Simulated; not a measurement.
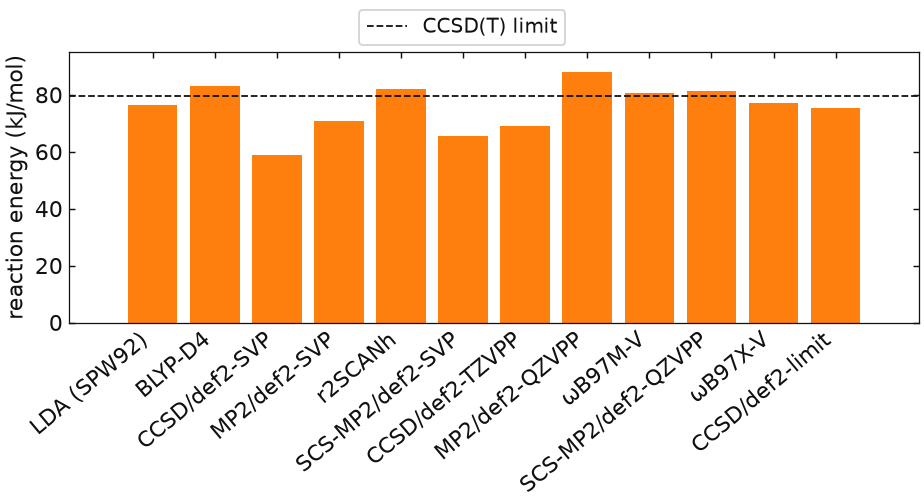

Electronic reaction energy of Si₂H₄OCl₂ (O[SiH2][SiH](Cl)Cl) + H₂ ([H][H]) → Si₂H₅OCl (O[SiH2][SiH2]Cl) + HCl (Cl) (SMILES in brackets) at several levels (functionals in def2-TZVPP unless a basis is named), isolated molecules at PBE0-D4 triple-zeta geometries, minima by their frequencies, no zero-point or thermal terms. The line is frozen-core CCSD(T) at the basis limit (MP2 extrapolated from triple and quadruple zeta, plus CCSD(T) less MP2 in a smaller set). No dispersion term is added to r2SCANh. The distance of CCSD/def2-SVP, MP2/def2-SVP, SCS-MP2/def2-SVP, CCSD/def2-TZVPP, MP2/def2-QZVPP and SCS-MP2/def2-QZVPP to the limit includes basis error. The limit lies 6.2 kJ/mol from CCSD(T)/def2-TZVPP, so the line itself is uncertain by a part of that.

### Which level comes closest to the line (CCSD(T) limit), and which misses most?

Closest ωB97M-V (80.6 kJ/mol), against 79.6 kJ/mol; farthest CCSD/def2-SVP (58.9 kJ/mol).

### What range do the values span, the line included?

From 58.9 kJ/mol (CCSD/def2-SVP) to 88.2 kJ/mol (MP2/def2-QZVPP).

Note: one conformer of each flexible molecule.
